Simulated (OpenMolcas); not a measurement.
**Multiconfigurational calculation for Ti²⁺ complex**

System: Ti²⁺ with 6 ligands (F; octahedron, 2.075 Å), embedded in NaF by model potentials and point charges, whose field is part of the energies.
Method: state-averaged SS-CASPT2, IPEA shift 0.25, imaginary shift 0.1 hartree, closed shells 3s 3p of the metal and the valence shells of the ligands correlated, active space 2 electrons in the shell 3d, basis ANO-RCC-VDZP on the metal and ANO-RCC-VDZP on the ligands, DKH2 scalar Hamiltonian, spin-orbit coupling by RASSI with atomic mean-field integrals (OpenMolcas).

Input file:
```
&GATEWAY
Basis set
Ti.ANO-RCC-VDZP.
Ti1 0.0 0.0 0.0 Angstrom
End of basis
Basis set
F.ANO-RCC-VDZP.
L1 2.075000 0.000000 0.000000 Angstrom
L2 0.000000 2.075000 0.000000 Angstrom
L3 0.000000 0.000000 2.075000 Angstrom
End of basis
Basis set
Na.EMB-AIMP.Seijo.6s3p.1s1p.ECP.NaF.
PseudoCharge
* 3 symmetry-unique lattice sites within 7.6 angstrom
End of basis
Basis set
Na.EMB-AIMP.Seijo.0s.0s.ECP.NaF.
PseudoCharge
* 36 symmetry-unique lattice sites within 7.6 angstrom
End of basis
Basis set
F.EMB-AIMP.Seijo.0s.0s.ECP.NaF.
PseudoCharge
* 31 symmetry-unique lattice sites within 7.6 angstrom
End of basis
Symmetry
XYZ
AngMom=0.0 0.0 0.0
AMFI
RICD
XField
1025 Angstrom 0
* Evjen-weighted lattice charges
&SEWARD
&RASSCF
FileOrb=start.orb
Symmetry=1
Spin=3
nActEl=2 0 0
Inactive=18 21
Ras2=5 0
CIRoot=10 10 1
SDav=10
CIMx=300
Iter=150 100
PrWF=0.3
OrbListing=Nothing
MaxOrb=0
LevShft=1.0
>>> COPY $Project.JobIph JOB001
&RASSCF
FileOrb=start.orb
Symmetry=1
Spin=1
nActEl=2 0 0
Inactive=18 21
Ras2=5 0
CIRoot=15 15 1
SDav=15
CIMx=300
Iter=150 100
PrWF=0.3
OrbListing=Nothing
MaxOrb=0
LevShft=1.0
>>> COPY $Project.JobIph JOB002
&RASSI
NrOfJobIphs=2 10 15
1 2 3 4 5 6 7 8 9 10
1 2 3 4 5 6 7 8 9 10 11 12 13 14 15
IphNames
JOB001
JOB002
EJob
SpinOrbit
DIPRint=1.0
SOCoupling=1000.0
Subsets=2
Property=9
'ANGMOM' 1 'ANGMOM' 2 'ANGMOM' 3 'MLTPL  1' 1 'MLTPL  1' 2 'MLTPL  1' 3
'AMFI' 1 'AMFI' 2 'AMFI' 3
SOProperty=3
'ANGMOM' 1 'ANGMOM' 2 'ANGMOM' 3
>>> COPY JOB001 $Project.JobIph
&CASPT2
Multistate=10 1 2 3 4 5 6 7 8 9 10
NoMult
Frozen=5 6
IPEA=0.25
Imaginary=0.1
MaxIter=60
WThr=0.0 0.3 0.05
PrWF=0.5
NoMix
>>> COPY JOB002 $Project.JobIph
&CASPT2
Multistate=15 1 2 3 4 5 6 7 8 9 10 11 12 13 14 15
NoMult
Frozen=5 6
IPEA=0.25
Imaginary=0.1
MaxIter=60
WThr=0.0 0.3 0.05
PrWF=0.5
NoMix
```

The file start.orb holds starting orbitals from an earlier step. A driver script formed the levels outside the program, from RASSI's spin-orbit matrix and the CASPT2 energies (for multi-state variants, the effective Hamiltonian), averaged over the components of each term or state. The log and the time are those of the CASPT2 step.

Hardware: 1 thread of Arm Neoverse V2, 24 GiB of memory available, shared host.

Launched with:
```bash
OMP_NUM_THREADS=1 MOLCAS_MEM=2457 MOLCAS_PROJECT=a pymolcas a.inp > a.log  # once for each step of the input, in one work folder
```

Log (extracts):
```
--- CASPT2 ---
Orbital specifications:
      -----------------------

      Symmetry species                           1   2
                                                ag  au
      Frozen orbitals                            5   6
      Inactive orbitals                         13  15
      Active orbitals                            5   0
      Secondary orbitals                        46  52
      Deleted orbitals                           0   0
      Number of basis functions                 69  73
Type of calculation                        SS-CASPT2
      Fock operator                              state-specific
      IPEA shift                                 0.25
      Real shift                                 0.00
      Imaginary shift                            0.10
      The input orbitals will be transformed to quasi-canonical
Reference energy:       -1452.8663492502
      E2 (Non-variational):      -1.4834081832
      Shift correction:          -0.0008956501
      E2 (Variational):          -1.4843038333
      Total energy:           -1454.3506530835
      Residual norm:              0.0000001490
      Reference weight:           0.74747
      Contributions to the CASPT2 correlation energy
      Active & Virtual Only:         -0.0057985851
      One Inactive Excited:          -0.0986926102
      Two Inactive Excited:          -1.3789169879
Reference energy:       -1452.8663492501
      E2 (Non-variational):      -1.4834223929
      Shift correction:          -0.0008957450
      E2 (Variational):          -1.4843181380
      Total energy:           -1454.3506673881
      Residual norm:              0.0000001494
      Reference weight:           0.74746
      Contributions to the CASPT2 correlation energy
      Active & Virtual Only:         -0.0058056830
      One Inactive Excited:          -0.0986998342
      Two Inactive Excited:          -1.3789168757
::    CASPT2 Root  1     Total energy:  -1454.35065308
::    CASPT2 Root  2     Total energy:  -1454.35066739
::    CASPT2 Root  3     Total energy:  -1454.35064700
::    CASPT2 Root  4     Total energy:  -1454.28286079
::    CASPT2 Root  5     Total energy:  -1454.28275632
::    CASPT2 Root  6     Total energy:  -1454.28272798
::    CASPT2 Root  7     Total energy:  -1454.24232012
::    CASPT2 Root  8     Total energy:  -1454.24232188
::    CASPT2 Root  9     Total energy:  -1454.24232410
::    CASPT2 Root 10     Total energy:  -1454.20830875
--- CASPT2 ---
Orbital specifications:
      -----------------------

      Symmetry species                           1   2
                                                ag  au
      Frozen orbitals                            5   6
      Inactive orbitals                         13  15
      Active orbitals                            5   0
      Secondary orbitals                        46  52
      Deleted orbitals                           0   0
      Number of basis functions                 69  73
Type of calculation                        SS-CASPT2
      Fock operator                              state-specific
      IPEA shift                                 0.25
      Real shift                                 0.00
      Imaginary shift                            0.10
      The input orbitals will be transformed to quasi-canonical
Reference energy:       -1452.8128089705
      E2 (Non-variational):      -1.4939904917
      Shift correction:          -0.0009190207
      E2 (Variational):          -1.4949095123
      Total energy:           -1454.3077184829
      Residual norm:              0.0000000800
      Reference weight:           0.74514
      Contributions to the CASPT2 correlation energy
      Active & Virtual Only:         -0.0105051731
      One Inactive Excited:          -0.1004302348
      Two Inactive Excited:          -1.3830550837
Reference energy:       -1452.8128089702
      E2 (Non-variational):      -1.4939976128
      Shift correction:          -0.0009191390
      E2 (Variational):          -1.4949167518
      Total energy:           -1454.3077257221
      Residual norm:              0.0000000800
      Reference weight:           0.74514
      Contributions to the CASPT2 correlation energy
      Active & Virtual Only:         -0.0105108969
      One Inactive Excited:          -0.1004324711
      Two Inactive Excited:          -1.3830542448
::    CASPT2 Root  1     Total energy:  -1454.30771848
::    CASPT2 Root  2     Total energy:  -1454.30772572
::    CASPT2 Root  3     Total energy:  -1454.30778276
::    CASPT2 Root  4     Total energy:  -1454.30583191
::    CASPT2 Root  5     Total energy:  -1454.30584635
::    CASPT2 Root  6     Total energy:  -1454.25912495
::    CASPT2 Root  7     Total energy:  -1454.23161468
::    CASPT2 Root  8     Total energy:  -1454.23231266
::    CASPT2 Root  9     Total energy:  -1454.23230167
::    CASPT2 Root 10     Total energy:  -1454.21895670
::    CASPT2 Root 11     Total energy:  -1454.21889067
::    CASPT2 Root 12     Total energy:  -1454.21902229
::    CASPT2 Root 13     Total energy:  -1454.15558615
::    CASPT2 Root 14     Total energy:  -1454.15558485
::    CASPT2 Root 15     Total energy:  -1454.09525100
```

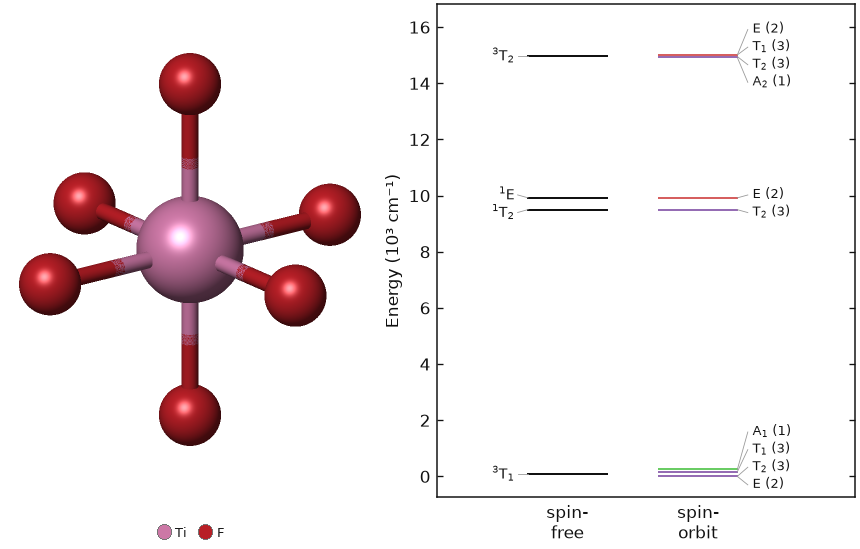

**Figure 1.** Ti²⁺ (3d²) as a dopant in NaF, a cluster with its 6 nearest F⁻ at 2.075 Å (octahedron) embedded in model potentials and point charges; the geometry was set, not optimised, and its levels. Labels give the representation in O, Td, D4 or D3 as the site allows (double group for half-integer spin) where it could be assigned and, in brackets, the degeneracy; spin-free states, where drawn, share the zero of the spin-orbit levels. The ground level is E, doubly degenerate, 100 % from states of spin multiplicity 3. Its principal g values are all close to zero. The next level lies at 1.9 cm⁻¹ (T₂). The lowest spin-free state is ³T₁, from the free-ion F term; of the same spin there follows at 14,900 cm⁻¹ (³T₂) above it.

Key numbers:

| quantity | value |
| --- | --- |
| outcome | converged |
| energy of the lowest spin-free term | −1454.35066 hartree |
| energy of the lowest spin-orbit level | −1454.35104 hartree |
| CASPT2 correlation energy | −1.4843 hartree |
| largest spread among components of a term | 153.2 cm⁻¹ |
| lowest reference weight | 0.741 |
| wall time | 59 s |
| peak memory | 0.18 GiB |

Notes:

The components of ¹T2, which symmetry makes degenerate, are split by 153 cm⁻¹ in CASPT2. This is an artefact; the levels of such states rest on averages and are uncertain by about as much. Caveats: the geometry is set by hand, with no relaxation.
